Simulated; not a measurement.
## BH2O2 (charge +1): molecular dynamics (part 3 of 4)

BH2O2, charge +1, SMILES OB=[OH+]; RKS PBE/def2-SVP. It belongs to a series of runs on one base structure; here: dynamics from the last frame of an earlier run.

Geometry of the input (Å):
```
O  -0.9181  0.1073  -0.8362
B  -0.1051  0.0978  0.1298
O  0.5654  0.0307  1.2123
H  -0.7192  0.4865  -1.7332
H  1.3657  -0.1012  1.7116
```

The program's output, continued
```
md step   221: t =   110.50 fs  T =   236.0 K  F+E_penalty+E_count = -4787.74566903 eV  E_kin = 0.091500 eV  conserved = -4787.65792829 eV  (22 SCF iters)
md step   222: t =   111.00 fs  T =   234.4 K  F+E_penalty+E_count = -4787.74522470 eV  E_kin = 0.090876 eV  conserved = -4787.65813620 eV  (23 SCF iters)
md step   223: t =   111.50 fs  T =   214.1 K  F+E_penalty+E_count = -4787.73741240 eV  E_kin = 0.083038 eV  conserved = -4787.65818999 eV  (23 SCF iters)
md step   224: t =   112.00 fs  T =   174.6 K  F+E_penalty+E_count = -4787.72185353 eV  E_kin = 0.067721 eV  conserved = -4787.65797241 eV  (23 SCF iters)
md step   225: t =   112.50 fs  T =   126.2 K  F+E_penalty+E_count = -4787.70251715 eV  E_kin = 0.048920 eV  conserved = -4787.65745522 eV  (23 SCF iters)
md step   226: t =   113.00 fs  T =    89.8 K  F+E_penalty+E_count = -4787.68781325 eV  E_kin = 0.034838 eV  conserved = -4787.65684685 eV  (23 SCF iters)
md step   227: t =   113.50 fs  T =    88.9 K  F+E_penalty+E_count = -4787.68716686 eV  E_kin = 0.034488 eV  conserved = -4787.65656214 eV  (23 SCF iters)
md step   228: t =   114.00 fs  T =   133.6 K  F+E_penalty+E_count = -4787.70481616 eV  E_kin = 0.051816 eV  conserved = -4787.65689831 eV  (24 SCF iters)
md step   229: t =   114.50 fs  T =   210.9 K  F+E_penalty+E_count = -4787.73556161 eV  E_kin = 0.081771 eV  conserved = -4787.65771150 eV  (24 SCF iters)
md step   230: t =   115.00 fs  T =   289.8 K  F+E_penalty+E_count = -4787.76694868 eV  E_kin = 0.112395 eV  conserved = -4787.65850705 eV  (23 SCF iters)
md step   231: t =   115.50 fs  T =   339.7 K  F+E_penalty+E_count = -4787.78658871 eV  E_kin = 0.131735 eV  conserved = -4787.65884984 eV  (24 SCF iters)
md step   232: t =   116.00 fs  T =   346.0 K  F+E_penalty+E_count = -4787.78877638 eV  E_kin = 0.134173 eV  conserved = -4787.65864448 eV  (24 SCF iters)
md step   233: t =   116.50 fs  T =   315.0 K  F+E_penalty+E_count = -4787.77616926 eV  E_kin = 0.122152 eV  conserved = -4787.65810280 eV  (23 SCF iters)
md step   234: t =   117.00 fs  T =   266.5 K  F+E_penalty+E_count = -4787.75676975 eV  E_kin = 0.103353 eV  conserved = -4787.65754186 eV  (24 SCF iters)
md step   235: t =   117.50 fs  T =   222.1 K  F+E_penalty+E_count = -4787.73914015 eV  E_kin = 0.086107 eV  conserved = -4787.65719094 eV  (24 SCF iters)
md step   236: t =   118.00 fs  T =   195.7 K  F+E_penalty+E_count = -4787.72880976 eV  E_kin = 0.075891 eV  conserved = -4787.65710482 eV  (23 SCF iters)
md step   237: t =   118.50 fs  T =   191.5 K  F+E_penalty+E_count = -4787.72726138 eV  E_kin = 0.074266 eV  conserved = -4787.65720755 eV  (23 SCF iters)
md step   238: t =   119.00 fs  T =   205.8 K  F+E_penalty+E_count = -4787.73294569 eV  E_kin = 0.079787 eV  conserved = -4787.65739842 eV  (23 SCF iters)
md step   239: t =   119.50 fs  T =   230.7 K  F+E_penalty+E_count = -4787.74279921 eV  E_kin = 0.089448 eV  conserved = -4787.65762126 eV  (23 SCF iters)
md step   240: t =   120.00 fs  T =   257.1 K  F+E_penalty+E_count = -4787.75323300 eV  E_kin = 0.099689 eV  conserved = -4787.65784873 eV  (23 SCF iters)
md step   241: t =   120.50 fs  T =   276.1 K  F+E_penalty+E_count = -4787.76074002 eV  E_kin = 0.107059 eV  conserved = -4787.65802266 eV  (23 SCF iters)
md step   242: t =   121.00 fs  T =   281.8 K  F+E_penalty+E_count = -4787.76291440 eV  E_kin = 0.109270 eV  conserved = -4787.65802565 eV  (23 SCF iters)
md step   243: t =   121.50 fs  T =   275.6 K  F+E_penalty+E_count = -4787.76019324 eV  E_kin = 0.106861 eV  conserved = -4787.65775295 eV  (23 SCF iters)
md step   244: t =   122.00 fs  T =   269.2 K  F+E_penalty+E_count = -4787.75719299 eV  E_kin = 0.104381 eV  conserved = -4787.65727208 eV  (23 SCF iters)
md step   245: t =   122.50 fs  T =   281.0 K  F+E_penalty+E_count = -4787.76138035 eV  E_kin = 0.108971 eV  conserved = -4787.65690852 eV  (23 SCF iters)
md step   246: t =   123.00 fs  T =   324.0 K  F+E_penalty+E_count = -4787.77812520 eV  E_kin = 0.125628 eV  conserved = -4787.65704051 eV  (23 SCF iters)
md step   247: t =   123.50 fs  T =   392.4 K  F+E_penalty+E_count = -4787.80528067 eV  E_kin = 0.152167 eV  conserved = -4787.65770828 eV  (23 SCF iters)
md step   248: t =   124.00 fs  T =   461.4 K  F+E_penalty+E_count = -4787.83275159 eV  E_kin = 0.178903 eV  conserved = -4787.65850515 eV  (23 SCF iters)
md step   249: t =   124.50 fs  T =   500.9 K  F+E_penalty+E_count = -4787.84846015 eV  E_kin = 0.194254 eV  conserved = -4787.65893231 eV  (24 SCF iters)
md step   250: t =   125.00 fs  T =   494.5 K  F+E_penalty+E_count = -4787.84573925 eV  E_kin = 0.191741 eV  conserved = -4787.65879574 eV  (23 SCF iters)
md step   251: t =   125.50 fs  T =   446.1 K  F+E_penalty+E_count = -4787.82640462 eV  E_kin = 0.173005 eV  conserved = -4787.65826463 eV  (24 SCF iters)
md step   252: t =   126.00 fs  T =   375.7 K  F+E_penalty+E_count = -4787.79843410 eV  E_kin = 0.145703 eV  conserved = -4787.65765479 eV  (23 SCF iters)
md step   253: t =   126.50 fs  T =   307.0 K  F+E_penalty+E_count = -4787.77127211 eV  E_kin = 0.119044 eV  conserved = -4787.65720060 eV  (23 SCF iters)
md step   254: t =   127.00 fs  T =   258.4 K  F+E_penalty+E_count = -4787.75215335 eV  E_kin = 0.100191 eV  conserved = -4787.65697491 eV  (24 SCF iters)
md step   255: t =   127.50 fs  T =   239.5 K  F+E_penalty+E_count = -4787.74476447 eV  E_kin = 0.092862 eV  conserved = -4787.65695112 eV  (24 SCF iters)
md step   256: t =   128.00 fs  T =   251.4 K  F+E_penalty+E_count = -4787.74949329 eV  E_kin = 0.097485 eV  conserved = -4787.65709275 eV  (23 SCF iters)
md step   257: t =   128.50 fs  T =   288.1 K  F+E_penalty+E_count = -4787.76398127 eV  E_kin = 0.111720 eV  conserved = -4787.65738481 eV  (23 SCF iters)
md step   258: t =   129.00 fs  T =   337.5 K  F+E_penalty+E_count = -4787.78349348 eV  E_kin = 0.130870 eV  conserved = -4787.65779292 eV  (22 SCF iters)
md step   259: t =   129.50 fs  T =   383.4 K  F+E_penalty+E_count = -4787.80165004 eV  E_kin = 0.148672 eV  conserved = -4787.65820058 eV  (22 SCF iters)
md step   260: t =   130.00 fs  T =   410.7 K  F+E_penalty+E_count = -4787.81236455 eV  E_kin = 0.159247 eV  conserved = -4787.65839843 eV  (23 SCF iters)
md step   261: t =   130.50 fs  T =   413.0 K  F+E_penalty+E_count = -4787.81301293 eV  E_kin = 0.160159 eV  conserved = -4787.65819547 eV  (23 SCF iters)
md step   262: t =   131.00 fs  T =   399.2 K  F+E_penalty+E_count = -4787.80705580 eV  E_kin = 0.154815 eV  conserved = -4787.65764185 eV  (23 SCF iters)
md step   263: t =   131.50 fs  T =   390.1 K  F+E_penalty+E_count = -4787.80294637 eV  E_kin = 0.151262 eV  conserved = -4787.65714312 eV  (23 SCF iters)
md step   264: t =   132.00 fs  T =   403.2 K  F+E_penalty+E_count = -4787.80802260 eV  E_kin = 0.156359 eV  conserved = -4787.65718121 eV  (23 SCF iters)
md step   265: t =   132.50 fs  T =   436.8 K  F+E_penalty+E_count = -4787.82161759 eV  E_kin = 0.169392 eV  conserved = -4787.65780423 eV  (22 SCF iters)
md step
md step   393: t =   196.50 fs  T =   510.8 K  F+E_penalty+E_count = -4787.84409438 eV  E_kin = 0.198085 eV  conserved = -4787.65897650 eV  (24 SCF iters)
md step   394: t =   197.00 fs  T =   469.4 K  F+E_penalty+E_count = -4787.82746576 eV  E_kin = 0.182035 eV  conserved = -4787.65849012 eV  (24 SCF iters)
md step   395: t =   197.50 fs  T =   394.5 K  F+E_penalty+E_count = -4787.79758870 eV  E_kin = 0.152970 eV  conserved = -4787.65775842 eV  (24 SCF iters)
md step   396: t =   198.00 fs  T =   313.2 K  F+E_penalty+E_count = -4787.76536012 eV  E_kin = 0.121463 eV  conserved = -4787.65710327 eV  (24 SCF iters)
md step   397: t =   198.50 fs  T =   251.3 K  F+E_penalty+E_count = -4787.74088227 eV  E_kin = 0.097437 eV  conserved = -4787.65670452 eV  (23 SCF iters)
md step   398: t =   199.00 fs  T =   224.9 K  F+E_penalty+E_count = -4787.73049713 eV  E_kin = 0.087202 eV  conserved = -4787.65659969 eV  (23 SCF iters)
md step   399: t =   199.50 fs  T =   238.7 K  F+E_penalty+E_count = -4787.73598459 eV  E_kin = 0.092581 eV  conserved = -4787.65675236 eV  (22 SCF iters)
these checks for a lower state are left out or cut short: starts, cluster_reference, orbital_swaps, neighbouring_geometries, increment
556 factors; their error is unknown
mean field -4787.75500115 eV, -175.9467510354 hartree, gradient 6.2e-5 eV, S^2 0.000000; 0 other end points of the search recorded, 0 dependent functions left out
the calculation of the forces begins
reference -4787.75502720 eV, -175.9467519928 hartree; 11, 11 occupied and 41, 41 virtual orbitals, 556 factors
556 factors; their error is unknown
mean field -4787.75500115 eV, -175.9467510354 hartree, gradient 6.2e-5 eV, S^2 0.000000; 1 other end points of the search recorded, 0 dependent functions left out
the calculation of the forces begins
reference -4787.75502720 eV, -175.9467519928 hartree; 11, 11 occupied and 41, 41 virtual orbitals, 556 factors
md step   400: t =   200.00 fs  T =   287.0 K  F+E_penalty+E_count = -4787.75500115 eV  E_kin = 0.111287 eV  conserved = -4787.65711295 eV  (23 SCF iters)
```

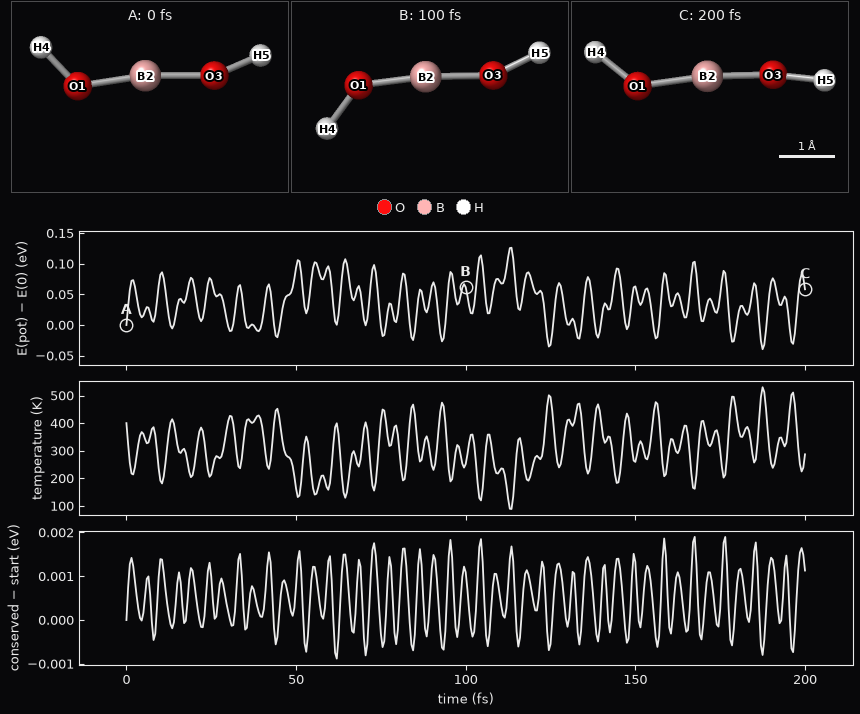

Figure 1. Frames of the molecular dynamics (ball-and-stick, seen on its broad side) above the curves, on which the letters mark them. The trajectory kept here has 401 frames over 200 fs. The temperature starts at 400 K, ranges from 89 to 530 K and averages 321 K over the second half. The potential energy ends 0.058 eV above its first value. The conserved quantity stays within 0.0028 eV. After an unweighted best fit of the last frame on the first, the root-mean-square displacement is 0.19 Å.

```
Total energy: -4787.75502720 eV, -175.9467519928 hartree
Atom 0 at    -0.828534     0.199402    -0.895601 Å, force    -0.721023    -1.034045     0.632607 eV/Å
Atom 1 at    -0.126625     0.030632     0.185718 Å, force    -2.326844     0.358500    -3.247605 eV/Å
Atom 2 at     0.557239     0.021657     1.194212 Å, force     1.347263    -0.056040     1.886953 eV/Å
Atom 3 at    -1.698492    -0.234598    -1.231234 Å, force     1.694586     0.772080     0.712902 eV/Å
Atom 4 at     1.284883     0.022210     1.840147 Å, force     0.006017    -0.040495     0.015142 eV/Å
Dipole moment:     0.014195    -0.230952     0.232674 e Å
```

Trajectory as extended XYZ (Å, eV, eV/Å), 37 of the 401 frames kept, from step=0 to step=400
```
5
Properties=species:S:1:pos:R:3:forces:R:3 step=0 time_fs=0.0 energy=-4787.81336 temperature=400.0
O    -0.9181    0.1073   -0.8362   -0.0529   0.3553  -1.1173
B    -0.1051    0.0978    0.1298    1.2821  -0.2915   2.0522
O     0.5654    0.0307    1.2123   -1.9204   0.3766  -1.8757
H    -0.7192    0.4865   -1.7332   -0.3531  -0.2242   0.3608
H     1.3657   -0.1012    1.7116    1.0443  -0.2163   0.5799
5
Properties=species:S:1:pos:R:3:forces:R:3 step=11 time_fs=5.5 energy=-4787.79034 temperature=342.1
O    -0.9197    0.1088   -0.8230   -0.3288  -0.4360   0.4922
B    -0.0743    0.0854    0.1161    0.2807  -0.1664   1.0220
O     0.5509    0.0382    1.1981    1.2623  -0.1705   0.9615
H    -0.7601    0.5072   -1.6740   -0.0480   0.5658  -1.4700
H     1.3324   -0.1314    1.8154   -1.1662   0.2071  -1.0056
5
Properties=species:S:1:pos:R:3:forces:R:3 step=22 time_fs=11.0 energy=-4787.73720 temperature=206.5
O    -0.9231    0.1101   -0.8173    0.9427   0.7669  -1.2257
B    -0.0397    0.0695    0.1229   -2.3484   0.2216  -2.7135
O     0.5445    0.0460    1.1907    0.6967   0.1480   1.4520
H    -0.8594    0.5598   -1.7397   -0.1231  -0.8630   1.7068
H     1.2155   -0.1572    1.8349    0.8322  -0.2735   0.7805
5
Properties=species:S:1:pos:R:3:forces:R:3 step=33 time_fs=16.5 energy=-4787.77498 temperature=302.1
O    -0.9144    0.1157   -0.8173   -0.4604  -0.6764   0.3717
B    -0.0512    0.0576    0.0830    1.3127  -0.0135   2.9374
O     0.5538    0.0538    1.2083   -0.6591   0.0579  -1.4630
H    -0.9845    0.5284   -1.6655   -0.2036   0.7021  -1.6293
H     1.1801   -0.2107    1.9094    0.0104  -0.0702  -0.2167
5
Properties=species:S:1:pos:R:3:forces:R:3 step=44 time_fs=22.0 energy=-4787.80716 temperature=384.0
O    -0.9125    0.1187   -0.8272    0.3460   0.1023  -0.2909
B    -0.0427    0.0469    0.0990   -0.6071   0.2655   0.2528
O     0.5566    0.0627    1.2083    0.6050  -0.3917   0.3931
H    -1.1176    0.5330   -1.7053    0.2897  -0.3025   0.6191
H     1.1467   -0.2913    1.9351   -0.6336   0.3263  -0.9741
5
Properties=species:S:1:pos:R:3:forces:R:3 step=56 time_fs=28.0 energy=-4787.76520 temperature=278.9
O    -0.9002    0.1196   -0.8340    0.4378   0.3088  -0.3147
B    -0.0528    0.0433    0.1220   -1.7952   0.3909  -1.7326
O     0.5620    0.0704    1.2044   -0.2506   0.6440  -0.3564
H    -1.2252    0.5128   -1.7091    0.7035  -0.5952   1.3777
H     1.0812   -0.3697    1.8622    0.9044  -0.7484   1.0261
5
Properties=species:S:1:pos:R:3:forces:R:3 step=67 time_fs=33.5 energy=-4787.74809 temperature=236.5
O    -0.8777    0.1181   -0.8316   -0.3703  -0.7866   0.3432
B    -0.1011    0.0493    0.1104    2.0047  -0.1174   3.2340
O     0.5722    0.0792    1.2058   -0.2244  -0.3923  -0.6650
H    -1.2294    0.4579   -1.6219   -0.9673   0.8950  -2.2391
H     1.0855   -0.4936    1.8387   -0.4428   0.4013  -0.6732
5
Properties=species:S:1:pos:R:3:forces:R:3 step=78 time_fs=39.0 energy=-4787.82348 temperature=427.9
O    -0.8688    0.1137   -0.8444   -0.4129   0.3669  -0.8562
B    -0.1141    0.0548    0.1595   -1.1837   0.2337  -1.6925
O     0.5781    0.0866    1.1969    1.0647  -0.4811   1.4698
H    -1.2883    0.4592   -1.6935    0.7002  -0.4929   1.2669
H     1.0489   -0.6009    1.7290   -0.1683   0.3734  -0.1880
5
Properties=species:S:1:pos:R:3:forces:R:3 step=89 time_fs=44.5 energy=-4787.83329 temperature=452.1
O    -0.8613    0.1097   -0.8588    0.2516  -0.0148   0.5621
B    -0.1482    0.0655    0.1786   -0.6030   0.2653  -1.2495
O     0.5959    0.0893    1.2041   -0.3741   0.5931  -0.2054
H    -1.2898    0.4274   -1.6802    0.1304  -0.0627   0.2216
H     1.0147   -0.6640    1.6248    0.5951  -0.7810   0.6711
5
Properties=species:S:1:pos:R:3:forces:R:3 step=100 time_fs=50.0 energy=-4787.71980 temperature=162.8
O    -0.8509    0.1045   -0.8648   -0.1449  -0.3578   0.3118
B    -0.1924    0.0821    0.1727    2.4205  -0.1032   2.6408
O     0.6135    0.0911    1.2148   -0.9386  -1.2197  -1.1525
H    -1.2779    0.3978   -1.6543   -0.7883   0.4805  -1.3742
H     1.0315   -0.7574    1.5874   -0.5487   1.2003  -0.4260
5
Properties=species:S:1:pos:R:3:forces:R:3 step=111 time_fs=55.5 energy=-4787.71082 temperature=141.0
O    -0.8479    0.0988   -0.8754   -0.2233   0.5604  -0.0512
B    -0.1874    0.0978    0.2152   -0.7859   0.1375  -2.2404
O     0.6119    0.0840    1.2043   -0.5437   0.6352  -0.1423
H    -1.3321    0.4014   -1.7268    0.9658  -0.5448   1.8050
H     1.0098   -0.7251    1.5378    0.5871  -0.7884   0.6288
5
Properties=species:S:1:pos:R:3:forces:R:3 step=122 time_fs=61.0 energy=-4787.78298 temperature=324.3
O    -0.8395    0.0960   -0.8699    1.0215  -0.3901   2.0805
B    -0.1944    0.1154    0.2111   -0.1424  -0.1913  -1.2508
O     0.6046    0.0766    1.1938    0.1727  -0.3882   0.5269
H    -1.3129    0.3708   -1.6379   -0.9020   0.5412  -1.3282
H     1.0485   -0.7236    1.5742   -0.1498   0.4285  -0.0284
5
Properties=species:S:1:pos:R:3:forces:R:3 step=133 time_fs=66.5 energy=-4787.76900 temperature=288.1
O    -0.8289    0.0929   -0.8528   -1.7753   0.2537  -2.4876
B    -0.1975    0.1280    0.1855    2.3918  -0.5313   2.7433
O     0.5964    0.0670    1.1887   -0.2648  -0.1872  -0.0914
H    -1.3571    0.3845   -1.6216    0.0523  -0.0513   0.1600
H     1.0876   -0.6698    1.6407   -0.4039   0.5162  -0.3244
5
Properties=species:S:1:pos:R:3:forces:R:3 step=144 time_fs=72.0 energy=-4787.74655 temperature=234.2
O    -0.8391    0.0924   -0.8642   -0.4625   0.5563  -0.3250
B    -0.1567    0.1282    0.2042   -1.8335  -0.1604  -2.9936
O     0.5841    0.0595    1.1844    0.5865   0.8900   1.1998
H    -1.4349    0.4138   -1.6150    0.9395  -0.4051   1.2870
H     1.0855   -0.5747    1.6833    0.7701  -0.8808   0.8318
5
Properties=species:S:1:pos:R:3:forces:R:3 step=156 time_fs=78.0 energy=-4787.77938 temperature=320.2
O    -0.8498    0.0960   -0.8715    1.4520  -0.7648   1.4685
B    -0.1473    0.1207    0.1625    0.8523  -0.5028   1.1429
O     0.5859    0.0565    1.2049   -0.0600  -0.2719  -0.2234
H    -1.4487    0.4345   -1.4995   -1.5767   0.9332  -1.6341
H     1.1401   -0.5246    1.8043   -0.6676   0.6063  -0.7540
```

Run time: the PBE/def2-SVP dynamics run behind this (5 atoms in its input) took 4.6 min (wall time) on one thread of Arm Neoverse V1, with a peak memory of 0.09 GiB. Launch command: `dft run input.yaml --threads 1 --pin off --max-ram 2048MiB --backend cpu --events-out ev --progress --plain --runs-dir out`. The host was shared with other jobs. The program was a development build.
